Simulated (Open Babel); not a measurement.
Symmetry calculation of CH$_{5}$BrGeS

The run: symmetry calculation of CH$_{5}$BrGeS, SMILES C[S][GeH2][Br]. Method and program: molecular mechanics, charge models and file handling by Open Babel (Open Babel 3.2.1).

The geometry comes from this level: GFN2-xTB.

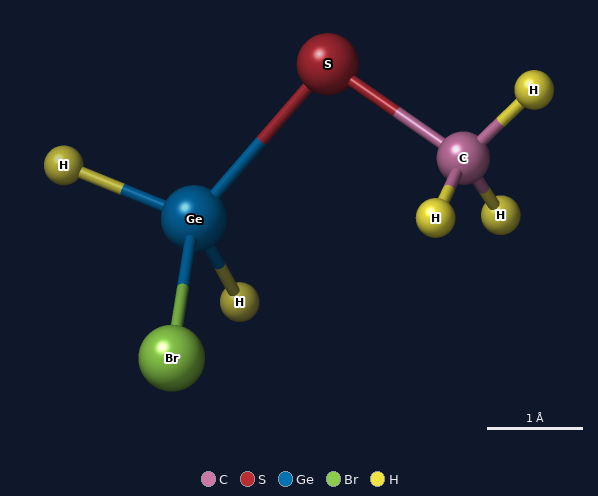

Figure 1. The input geometry (ball-and-stick view, seen at a tilt). Sticks mark near contacts. Bond lengths as drawn: Br–Ge 2.29 Å, C–H 1.08 to 1.09 Å, C–S 1.83 Å, Ge–H 1.51 to 1.52 Å and Ge–S 2.21 Å.

## The input (input.sdf)
```

     RDKit          3D

  9  8  0  0  0  0  0  0  0  0999 V2000
   -0.0469    1.2680   -0.9510 C   0  0  0  0  0  0  0  0  0  0  0  0
    1.3547    0.2665   -0.3357 S   0  0  0  0  0  0  0  0  0  0  0  0
    0.2727   -1.1303    0.9951 Ge  0  0  0  0  0  4  0  0  0  0  0  0
   -1.4704   -2.1296   -0.1133 Br  0  0  0  0  0  0  0  0  0  0  0  0
   -0.7701    0.6329   -1.4577 H   0  0  0  0  0  0  0  0  0  0  0  0
   -0.5135    1.8055   -0.1296 H   0  0  0  0  0  0  0  0  0  0  0  0
    0.3810    1.9723   -1.6558 H   0  0  0  0  0  0  0  0  0  0  0  0
    1.1909   -2.2350    1.4676 H   0  0  0  0  0  0  0  0  0  0  0  0
   -0.3983   -0.4502    2.1804 H   0  0  0  0  0  0  0  0  0  0  0  0
  2  1  1  0
  3  2  1  0
  4  3  1  0
  5  1  1  0
  6  1  1  0
  7  1  1  0
  8  3  1  0
  9  3  1  0
M  END
$$$$
```

Run as:
```bash
obsym input.sdf
```

## Output
```
Point Group: C1

  9  8  0  0  0  0  0  0  0  0999 V2000
   -0.0469    1.2680   -0.9510 C   0  0  0  0  0  0  0  0  0  0  0  0
    1.3547    0.2665   -0.3357 S   0  0  0  0  0  0  0  0  0  0  0  0
    0.2727   -1.1303    0.9951 Ge  0  0  0  0  0  0  0  0  0  0  0  0
   -1.4704   -2.1296   -0.1133 Br  0  0  0  0  0  0  0  0  0  0  0  0
   -0.7701    0.6329   -1.4577 H   0  0  0  0  0  0  0  0  0  0  0  0
   -0.5135    1.8055   -0.1296 H   0  0  0  0  0  0  0  0  0  0  0  0
    0.3810    1.9723   -1.6558 H   0  0  0  0  0  0  0  0  0  0  0  0
    1.1909   -2.2350    1.4676 H   0  0  0  0  0  0  0  0  0  0  0  0
   -0.3983   -0.4502    2.1804 H   0  0  0  0  0  0  0  0  0  0  0  0
  2  1  1  0  0  0  0
  3  2  1  0  0  0  0
  4  3  1  0  0  0  0
  5  1  1  0  0  0  0
  6  1  1  0  0  0  0
  7  1  1  0  0  0  0
  8  3  1  0  0  0  0
  9  3  1  0  0  0  0
M  END
$$$$
```

## Summary

- outcome: converged
- hardware: 1 thread of Intel Xeon (Granite Rapids), 192 GiB of memory available, shared host
- peak memory: 0.073 GiB

The Open Babel run behind this (9 atoms in its input) needed 0.02 s of wall time on one thread of Intel Xeon 6975P-C (Granite Rapids). The machine was shared with other jobs.
